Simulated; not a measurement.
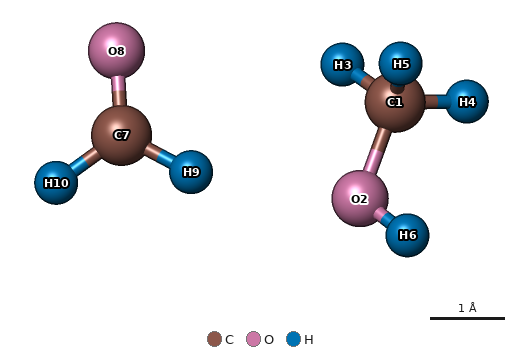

Starting structure of C$_{2}$H$_{6}$O$_{2}$ (coarse preliminary run). Style: ball-and-stick. Shown at a tilt.

The calculation used an electronic-structure code, RKS PBE-D4/def2-SVP.

The input:
```yaml
crystal:
  periodic: [false, false, false]
  atoms:
    - {symbol: C, position_ang: [0.477000, 0.027300, -1.468700]}
    - {symbol: O, position_ang: [-0.860600, 0.227700, -1.064600]}
    - {symbol: H, position_ang: [1.105700, 0.377900, -0.652600]}
    - {symbol: H, position_ang: [0.712200, 0.595700, -2.373100]}
    - {symbol: H, position_ang: [0.685600, -1.033100, -1.647500]}
    - {symbol: H, position_ang: [-1.444900, -0.017100, -1.790100]}
    - {symbol: C, position_ang: [-0.170500, -0.046900, 2.245400]}
    - {symbol: O, position_ang: [1.012500, -0.135100, 2.396200]}
    - {symbol: H, position_ang: [-0.648800, -0.007700, 1.255000]}
    - {symbol: H, position_ang: [-0.868100, 0.011300, 3.100100]}
basis:
  gaussian: {orbitals: def2-SVP}
hamiltonian: {xc: pbe, dispersion: d4}
relax: {f_tol: 0.03, max_steps: 250}
```

Command:
```bash
dft run in.yaml --threads 4 --pin off --events-out ev --progress --plain --max-ram 9574MiB
```

Q: Where does the relaxation end?

A: The atom that moves furthest after the best rigid fit is O8 (0.43 Å). Largest moves by element: O 0.43 Å, H 0.41 Å, C 0.14 Å. Near-neighbour distances that change, for instance: C7–H10 1.105 → 1.134 Å, C1–H4 1.094 → 1.117 Å, C1–H5 1.095 → 1.117 Å, C1–H3 1.088 → 1.108 Å. After 20 accepted moves (24 points after the start) the energy has fallen by 0.119 eV. The largest force component goes from 1.6 to 0.028 eV/Å. The line search rejected the trial steps at points 8, 15, 18, 20 of the run, counted from 0. Cost: 13 s on 4 threads of Arm Neoverse V2, with other jobs on the host.

History of the run:

```json
{"step": "0", "E − E(0), eV": "0.0000", "largest force component, eV/Å": "1.6378", "note": ""}
{"step": "1", "E − E(0), eV": "-0.0168", "largest force component, eV/Å": "1.5662", "note": ""}
{"step": "2", "E − E(0), eV": "-0.0587", "largest force component, eV/Å": "2.2792", "note": ""}
{"step": "3", "E − E(0), eV": "-0.0948", "largest force component, eV/Å": "0.7823", "note": ""}
{"step": "4", "E − E(0), eV": "-0.1049", "largest force component, eV/Å": "0.4457", "note": ""}
{"step": "5", "E − E(0), eV": "-0.1128", "largest force component, eV/Å": "0.2640", "note": ""}
{"step": "6", "E − E(0), eV": "-0.1142", "largest force component, eV/Å": "0.1189", "note": ""}
{"step": "7", "E − E(0), eV": "-0.1148", "largest force component, eV/Å": "0.1174", "note": ""}
{"step": "8", "E − E(0), eV": "-0.1136", "largest force component, eV/Å": "0.3562", "note": "rejected"}
{"step": "9", "E − E(0), eV": "-0.1165", "largest force component, eV/Å": "0.0330", "note": ""}
{"step": "10", "E − E(0), eV": "-0.1166", "largest force component, eV/Å": "0.0329", "note": ""}
{"step": "11", "E − E(0), eV": "-0.1173", "largest force component, eV/Å": "0.1414", "note": ""}
{"step": "12", "E − E(0), eV": "-0.1176", "largest force component, eV/Å": "0.0930", "note": ""}
{"step": "13", "E − E(0), eV": "-0.1176", "largest force component, eV/Å": "0.0862", "note": ""}
{"step": "14", "E − E(0), eV": "-0.1182", "largest force component, eV/Å": "0.0404", "note": ""}
{"step": "15", "E − E(0), eV": "-0.0594", "largest force component, eV/Å": "1.0208", "note": "rejected"}
{"step": "16", "E − E(0), eV": "-0.1182", "largest force component, eV/Å": "0.0381", "note": ""}
{"step": "17", "E − E(0), eV": "-0.1182", "largest force component, eV/Å": "0.0362", "note": ""}
{"step": "18", "E − E(0), eV": "-0.1034", "largest force component, eV/Å": "0.3951", "note": "rejected"}
{"step": "19", "E − E(0), eV": "-0.1182", "largest force component, eV/Å": "0.0343", "note": ""}
{"step": "20", "E − E(0), eV": "-0.1168", "largest force component, eV/Å": "0.1610", "note": "rejected"}
{"step": "21", "E − E(0), eV": "-0.1185", "largest force component, eV/Å": "0.0318", "note": ""}
{"step": "22", "E − E(0), eV": "-0.1185", "largest force component, eV/Å": "0.0541", "note": ""}
{"step": "23", "E − E(0), eV": "-0.1186", "largest force component, eV/Å": "0.0367", "note": ""}
{"step": "24", "E − E(0), eV": "-0.1187", "largest force component, eV/Å": "0.0284", "note": ""}
```

Final geometry:

```xyz
10

C     0.4756   -0.0271   -1.3711
O    -0.8918    0.0839   -1.0076
H     1.0643    0.0348   -0.4342
H     0.8160    0.7942   -2.0480
H     0.7205   -0.9995   -1.8640
H    -1.4265    0.0015   -1.8171
C    -0.1957    0.0281    2.1331
O     1.0117    0.0503    2.0038
H    -0.8915    0.0077    1.2483
H    -0.6825    0.0262    3.1571
```

After the run, drawn alike:

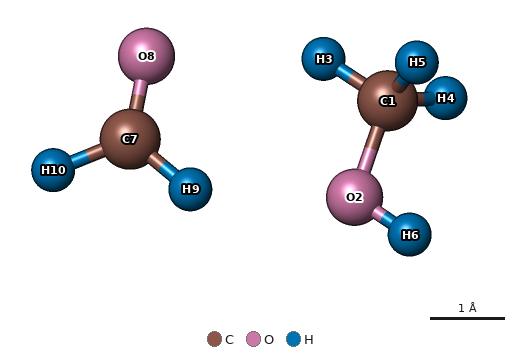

Limits of the set-up: the start holds two separate molecules, 2.3 Å apart at their closest, whose relative position is a soft coordinate.
